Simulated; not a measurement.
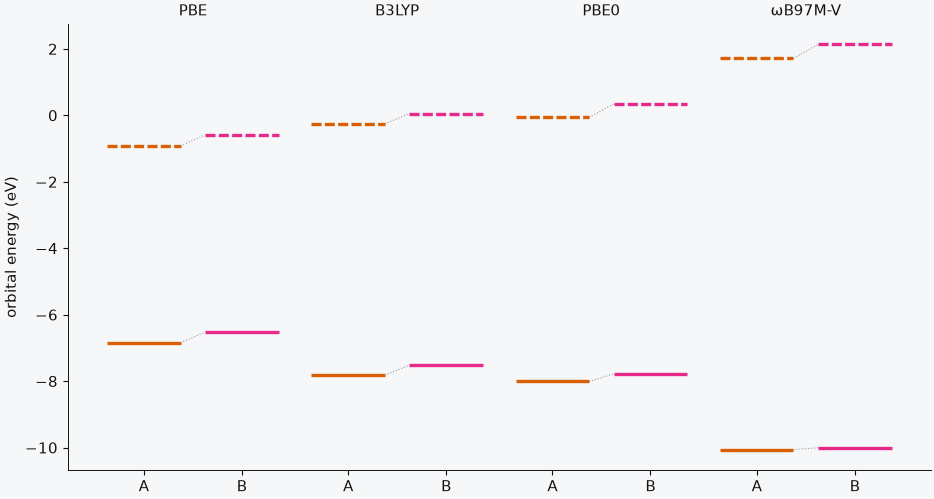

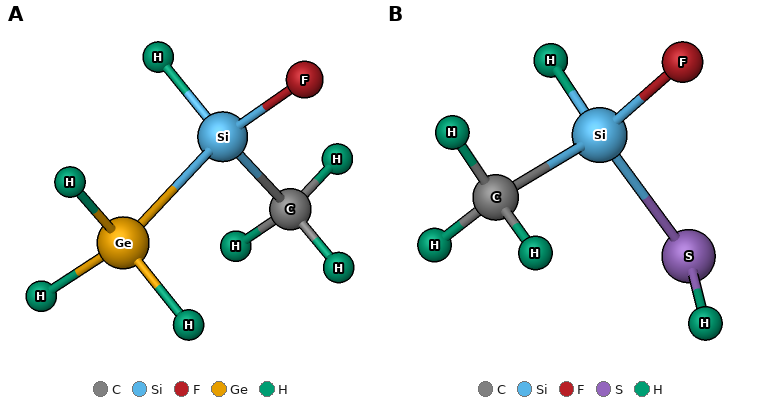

One change: A, CH₇FGeSi (SMILES C[Si@H](F)[GeH3]), becomes B, CH₅FSSi (SMILES C[Si@@H](F)S). GeH₃ on Si is replaced by SH. HOMO (solid) and LUMO (dashed) computed in def2-TZVPP at PBE0-D4/def2-TZVP geometries, both minima by their frequencies, gas phase. Empty levels above zero depend strongly on the basis.

What does the change do to HOMO and LUMO?

PBE: the HOMO rises by 0.31 eV, the LUMO rises by 0.33 eV, and the separation goes from 5.93 to 5.94 eV. B3LYP: the HOMO rises by 0.30 eV, the LUMO rises by 0.31 eV, and the separation goes from 7.56 to 7.57 eV. PBE0: the HOMO rises by 0.22 eV, the LUMO rises by 0.41 eV, and the separation goes from 7.94 to 8.13 eV. ωB97M-V: the HOMO rises by 0.06 eV, the LUMO rises by 0.42 eV, and the separation goes from 11.78 to 12.14 eV.

Do the functionals agree on the effect?

They agree on the direction for both levels; the HOMO shift lies between 0.06 and 0.31 eV and the LUMO shift between 0.31 and 0.42 eV, while the separations themselves differ by up to 6.2 eV between functionals.
